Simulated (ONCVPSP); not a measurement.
## Pseudopotential generation for Pr

System: praseodymium (Pr, Z = 59), core [Kr] 4d10, reference valence 4f3 5s2 5p6 (an ion of charge +2), valence charge 13.
Method: ONCV potential, LDA (Perdew-Zunger), scalar-relativistic, made with ONCVPSP 4.0.1.

**The input**
```
# ATOM AND REFERENCE CONFIGURATION
# atsym  z   nc   nv     iexc    psfile
  Pr 59.00    9    3        3      upf
#
#   n    l    f
    1    0    2.00
    2    0    2.00
    2    1    6.00
    3    0    2.00
    3    1    6.00
    3    2   10.00
    4    0    2.00
    4    1    6.00
    4    2   10.00
    4    3    3.00
    5    0    2.00
    5    1    6.00
#
# PSEUDOPOTENTIAL AND OPTIMIZATION
# lmax
    3
#
#   l,   rc,      ep,       ncon, nbas, qcut
    0    1.75    0.00    3    7    4.30
    1    1.80    0.00    4    7    4.60
    2    1.70    0.10    4    7    5.20
    3    1.40    0.00    4    8   11.20
#
# LOCAL POTENTIAL
# lloc, lpopt,  rc(5),   dvloc0
    3    5    1.40    0.00
#
# VANDERBILT-KLEINMAN-BYLANDER PROJECTORs
# l, nproj, debl
    0    2    1.10
    1    2    1.30
    2    2    3.00
    3    0    4.00
#
# MODEL CORE CHARGE
# icmod, fcfact, rcfact
    0    0.00    0.00
#
# LOG DERIVATIVE ANALYSIS
# epsh1, epsh2, depsh
   -3.00    5.00    0.02
#
# OUTPUT GRID
# rlmax, drl
    6.00    0.01
#
# TEST CONFIGURATIONS
# ncnf
    4
# nvcnf
#   n    l    f
    4
    4    3    3.00
    5    0    2.00
    5    1    6.00
    6    0    2.00
#
    4
    4    3    3.00
    5    0    2.00
    5    1    6.00
    6    0    1.00
#
    3
    4    3    2.00
    5    0    2.00
    5    1    6.00
#
    5
    4    3    2.00
    5    0    2.00
    5    1    6.00
    5    2    1.00
    6    0    1.00
#
```

Hardware: 1 CPU thread, shared host.

Command:
```bash
oncvpsp.x < Pr.dat > Pr.out
```

**Log (extracts)**
```
ONCVPSP  (Optimized Norm-Conservinng Vanderbilt PSeudopotential)
scalar-relativistic version 4.0.1

#   n    l    f        energy (Ha)
    1    0    2.00    -1.5356823E+03
    2    0    2.00    -2.4748435E+02
    2    1    6.00    -2.2159744E+02
    3    0    2.00    -5.3737181E+01
    3    1    6.00    -4.5537659E+01
    3    2   10.00    -3.3997897E+01
    4    0    2.00    -1.1038375E+01
    4    1    6.00    -8.3578840E+00
    4    2   10.00    -4.5242288E+00
    4    3    3.00    -5.1887742E-01
    5    0    2.00    -1.9102984E+00
    5    1    6.00    -1.2606477E+00

Reference configufation results
  iterations    23
  all-electron total energy (Ha)   -9.22999108D+03

Begin loop to  construct optimized pseudo wave functions
and semi-local pseudopoentials for all angular momenta

WARNING wellstate: negative energy specified for n= 6 l=  0
WARNING scattering state with energy  0.25000000
WARNING will be used for the first projector

   Wellstate for l =  0  n =  7
     eigenvalue =   0.2500
     asymptotic potential =   0.7500
     half-point radius =  4.9836

Calculating optimized projector #   1

 for l=   0

    Fraction of norm inside rc  0.720936
    Optimizing pswf for qcut=   4.30 a_B^-1,  ecut=   9.26 Ha
    Residual kinetic energy error=  2.64D-03 Ha

    Energy error per electron        Cutoff
         Ha          eV             Ha
         0.01000     0.27211        7.45
         0.00100     0.02721       19.37
         0.00010     0.00272       55.66

Calculating optimized projector #   2

 for l=   0

    Fraction of norm inside rc  0.047464
    Optimizing pswf for qcut=   4.30 a_B^-1,  ecut=   9.26 Ha
    Residual kinetic energy error=  1.73D-03 Ha

    Energy error per electron        Cutoff
         Ha          eV             Ha
         0.01000     0.27211        6.80
         0.00100     0.02721       10.03
         0.00010     0.00272       28.85
         0.00001     0.00027       51.65

   Wellstate for l =  1  n =  7
     eigenvalue =   0.0394
     asymptotic potential =   0.5394
     half-point radius =  8.2584

Calculating optimized projector #   1

 for l=   1

    Fraction of norm inside rc  0.579751
    Optimizing pswf for qcut=   4.59 a_B^-1,  ecut=  10.55 Ha
    Residual kinetic energy error=  3.71D-03 Ha

    Energy error per electron        Cutoff
         Ha          eV             Ha
         0.01000     0.27211        8.13
         0.00100     0.02721       23.24
         0.00010     0.00272       43.06
         0.00001     0.00027       51.40

Calculating optimized projector #   2

 for l=   1

    Fraction of norm inside rc  0.045738
    Optimizing pswf for qcut=   4.59 a_B^-1,  ecut=  10.55 Ha
    Residual kinetic energy error=  9.43D-04 Ha

    Energy error per electron        Cutoff
         Ha          eV             Ha
         0.01000     0.27211        3.64
         0.00100     0.02721       10.46
         0.00010     0.00272       22.20
         0.00001     0.00027       42.45

WARNING wellstate: moderately localized bound state found for n= 5 l=  2
WARNING scattering state with energy  0.05000000
WARNING will be used for the first projector

   Wellstate for l =  2  n =  6
     eigenvalue =   0.0500
     asymptotic potential =   0.5500
     half-point radius =  5.6023

   Wellstate for l =  2  n =  7
     eigenvalue =   3.0500
     asymptotic potential =   3.5500
     half-point radius =  3.0498

Calculating optimized projector #   1

 for l=   2

    Fraction of norm inside rc  0.087077
    Optimizing pswf for qcut=   5.20 a_B^-1,  ecut=  13.51 Ha
    Residual kinetic energy error=  5.74D-05 Ha

    Energy error per electron        Cutoff
         Ha          eV             Ha
         0.01000     0.27211        4.56
         0.00100     0.02721        6.35
         0.00010     0.00272        8.68
         0.00001     0.00027       55.84

Calculating optimized projector #   2

 for l=   2

    Fraction of norm inside rc  0.085583
    Optimizing pswf for qcut=   5.20 a_B^-1,  ecut=  13.51 Ha
    Residual kinetic energy error=  1.08D-02 Ha

    Energy error per electron        Cutoff
         Ha          eV             Ha
         0.01000     0.27211       17.41
         0.00100     0.02721       72.20
         0.00010     0.00272       84.19
         0.00001     0.00027      110.32

Calculating optimized projector #   1

 for l=   3

    Fraction of norm inside rc  0.739798
    Optimizing pswf for qcut=  11.19 a_B^-1,  ecut=  62.56 Ha
    Residual kinetic energy error=  1.22D-04 Ha

    Energy error per electron        Cutoff
         Ha          eV             Ha
         0.01000     0.27211       50.07
         0.00100     0.02721       56.73
         0.00010     0.00272       65.61
         0.00001     0.00027      140.78

Construct Vanderbilt / Kleinmman-Bylander projectors

B matrix Hermiticity error, ll=   0
   1   2   -1.8673E-04

  Orthonormal projector coefficients  1.9579E+01  2.2343E+00

B matrix Hermiticity error, ll=   1
   1   2   -8.1139E-05

  Orthonormal projector coefficients  1.5584E+01  1.2844E+00

B matrix Hermiticity error, ll=   2
   1   2    1.4378E-04

  Orthonormal projector coefficients  1.2287E+01  4.8636E+00

Pseudoatom total energy  -46.242657

Diagnostic tests using Vanderbilt-Kleinman-Bylander pseudopotentials
  1 or more projectors used as specified by nproj input data

   l    rcore       rmatch      e in        delta e   norm test  slope test

   0   1.7522116   1.8054125  -1.9102984   0.0001048   1.0001287   1.0002489
   0   1.7522116   1.8054125   0.2500000  -0.0000336   1.0003631   1.0003631

   1   1.8054125   1.8602288  -1.2606477  -0.0000015   1.0001373   1.0001654
   1   1.8054125   1.8602288   0.0393523   0.0000041   1.0002052   1.0002052

   2   1.7005783   1.7522116   0.0500000   0.0000206   1.0001482   1.0001482
   2   1.7005783   1.7522116   3.0500000   0.0000018   1.0005241   1.0005241

   3   1.4043044   1.4469421  -0.5188774   0.0000085   1.0000072   0.9999729

 Testing for bound ghosts
   n   l    E NL Schr. Eq   E Basis Diag.   E Cutoff

       0                       -8.617235     61.37  WARNING - GHOST(-)
   1   0       -1.910194       -1.909406     61.37

       1                       -1.771943     68.06  WARNING - GHOST(-)
   2   1       -1.260649       -1.259997     68.06

   3   2       -0.501878       -0.479327     88.83

 Testing for highly-localized positive-energy ghosts
       l    <radius>/rc     E Basis Diag.   E Cutoff

       2        0.437957        4.471892     88.83  WARNING - GHOST(+)

Test configuration 0

   n   l     f        eae           eps        diff
   1   0  2.0000-1535.68228434
   2   0  2.0000 -247.48434887
   2   1  6.0000 -221.59744368
   3   0  2.0000  -53.73718055
   3   1  6.0000  -45.53765852
   3   2 10.0000  -33.99789701
   4   0  2.0000  -11.03837532
   4   1  6.0000   -8.35788402
   4   2 10.0000   -4.52422883
   4   3  3.0000   -0.51887742   -0.51886887    8.55D-06
   5   0  2.0000   -1.91029841   -1.91019358    1.05D-04
   5   1  6.0000   -1.26064766   -1.26064916   -1.50D-06

    Total energies and differences
      AE_ref= -9.22999108D+03  AE_tst= -9.22999108D+03  dif=  0.00D+00
      PS_ref= -4.62426569D+01  PS_tst= -4.62426569D+01  dif= -3.55D-14
      PSP excitation error=  3.55D-14

Test configuration 1

psatom: WARNING lschvkbb convergence error n,l,iter=   4   3  50
ea(ii),et,emin,emax -8.029584E-02 -7.226626E-02 -7.226626E-02 -7.226626E-02
run_config: WARNING for fully non-local PS atom, stg. 2
 WARNING no output for configuration 2

Test configuration 2

   n   l     f        eae           eps        diff
   1   0  2.0000-1535.42805917
   2   0  2.0000 -247.23177751
   2   1  6.0000 -221.34468876
   3   0  2.0000  -53.48661998
   3   1  6.0000  -45.28705842
   3   2 10.0000  -33.74710469
   4   0  2.0000  -10.78730652
   4   1  6.0000   -8.10657875
   4   2 10.0000   -4.27252022
   4   3  3.0000   -0.26804916   -0.26737650    6.73D-04
   5   0  2.0000   -1.65628137   -1.65636268   -8.13D-05
   5   1  6.0000   -1.00895821   -1.00906305   -1.05D-04
   6   0  1.0000   -0.30628012   -0.30632419   -4.41D-05

    Total energies and differences
      AE_ref= -9.22999108D+03  AE_tst= -9.23038899D+03  dif= -3.98D-01
      PS_ref= -4.62426569D+01  PS_tst= -4.66407098D+01  dif= -3.98D-01
      PSP excitation error=  1.39D-04

Test configuration 3

   n   l     f        eae           eps        diff
   1   0  2.0000-1536.31299174
   2   0  2.0000 -248.13891417
   2   1  6.0000 -222.24833979
   3   0  2.0000  -54.42491191
   3   1  6.0000  -46.22456461
   3   2 10.0000  -34.68178214
   4   0  2.0000  -11.70334384
   4   1  6.0000   -9.01614731
   4   2 10.0000   -5.16989309
   4   3  2.0000   -1.10699514   -1.09856317    8.43D-03
   5   0  2.0000   -2.41871630   -2.42448057   -5.76D-03
   5   1  6.0000   -1.73432267   -1.73434445   -2.18D-05

    Total energies and differences
      AE_ref= -9.22999108D+03  AE_tst= -9.22918671D+03  dif=  8.04D-01
      PS_ref= -4.62426569D+01  PS_tst= -4.54425544D+01  dif=  8.00D-01
      PSP excitation error=  4.27D-03

Test configuration 4

   n   l     f        eae           eps        diff
   1   0  2.0000-1535.65387024
   2   0  2.0000 -247.47823068
   2   1  6.0000 -221.58765844
   3   0  2.0000  -53.76850282
   3   1  6.0000  -45.56810983
   3   2 10.0000  -34.02460163
   4   0  2.0000  -11.04924953
   4   1  6.0000   -8.36210587
   4   2 10.0000   -4.51595022
   4   3  2.0000   -0.45945181   -0.45342696    6.02D-03
   5   0  2.0000   -1.77717472   -1.78400195   -6.83D-03
   5   1  6.0000   -1.10570386   -1.10643910   -7.35D-04
   5   2  1.0000   -0.32265867   -0.32136681    1.29D-03
   6   0  1.0000   -0.32681037   -0.32765946   -8.49D-04

    Total energies and differences
      AE_ref= -9.22999108D+03  AE_tst= -9.23032789D+03  dif= -3.37D-01
      PS_ref= -4.62426569D+01  PS_tst= -4.65831462D+01  dif= -3.40D-01
      PSP excitation error=  3.68D-03
```

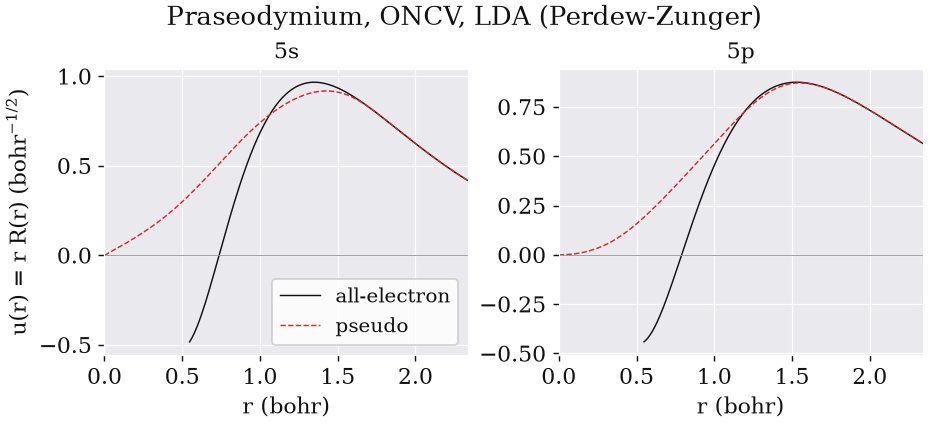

Fig. 1: All-electron valence functions (solid) with their pseudo partners (dashed). The innermost oscillations of some all-electron curves aren't drawn. Reference configuration 4f3 5s2 5p6.

- Matching radii: 5s at 1.75 bohr; 5p at 1.80 bohr. The curves merge smoothly, so the plot gives these only roughly.
- Nodes of the pseudo-waves: 5s has no node; 5p has no node. The potential isn't sound: its ghost test gives GHOST(-) flagged for s at -234.5 eV, p at -48.2 eV; GHOST(+) flagged for d at 121.7 eV.

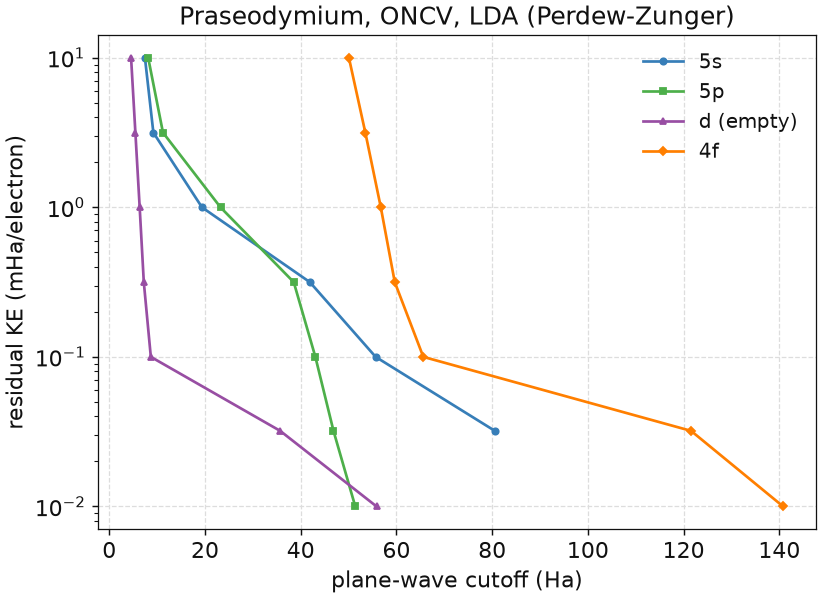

Fig. 2: Residual kinetic energy of the pseudo-waves (the first of each channel, and further valence shells) beyond the plane-wave cutoff, as the generator prints it.

- Hardest wave at 1 mHa per electron: 4f, with rc = 1.40 bohr and qcut = 11.2 1/bohr. The optimisation minimises, but can't always remove, the kinetic energy above qcut²/2 = 62.7 Ha, and a larger rc would as a rule soften the wave at some cost in transferability.
- Cutoffs for the occupied states: 57 Ha for 1 mHa and 66 Ha for 0.1 mHa per electron. The first is set by 4f.
- Cutoffs for 1 mHa per electron: 4f: 57 Ha; 5p: 23 Ha; 5s: 19 Ha; d (empty): 6.4 Ha.

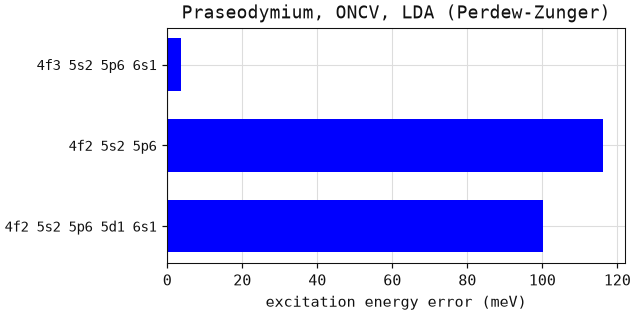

Fig. 3: Errors, all-electron minus pseudo, of the energies of valence configurations relative to the unpolarised reference 4f3 5s2 5p6. Not all tests gave a result: 1 of 4 tests not solved.

- Worst configuration: 4f2 5s2 5p6 (charge +3): the error is +116 meV on an all-electron energy of +21.89 eV relative to the reference, or 0.53 %.
- Configurations within 10 meV and within 50 meV: 1 and 1 of 3.

**Key numbers**

- outcome: generated, with a ghost state
- cutoffs needed: 57 Ha and 66 Ha (the cutoffs at which the residual kinetic energy of the hardest occupied pseudo-wave falls to 1 and 0.1 mHa per electron)
- ghost test: GHOST(-) flagged for s at -234.5 eV, p at -48.2 eV; GHOST(+) flagged for d at 121.7 eV
- configuration tests: 1 of 4 tests not solved
- largest excitation error among the tests solved: +116 meV (all-electron minus pseudo) for 4f2 5s2 5p6
- clearest signs, in the scattering phases, of states that the all-electron atom lacks: d near 4.5 Ha
- range over which the phases arctan(r R′/R) at the test radius agree within 0.05 rad (a looser test near the poles than one of phase shifts): s: up to about 2.9 Ha; d: up to about 4.3 Ha; f: between about -0.9 and 0.5 Ha; p: not judged, the stored energies step over a narrow level
- wall time: 3.1 s

**Notes**

The potential has a bound ghost state, so it can't be used as it stands. Warnings of the program, in the generation or the tests: wellstate: moderately localized bound state found for n= 5 l= 2; wellstate: negative energy specified for n= 6 l= 0.
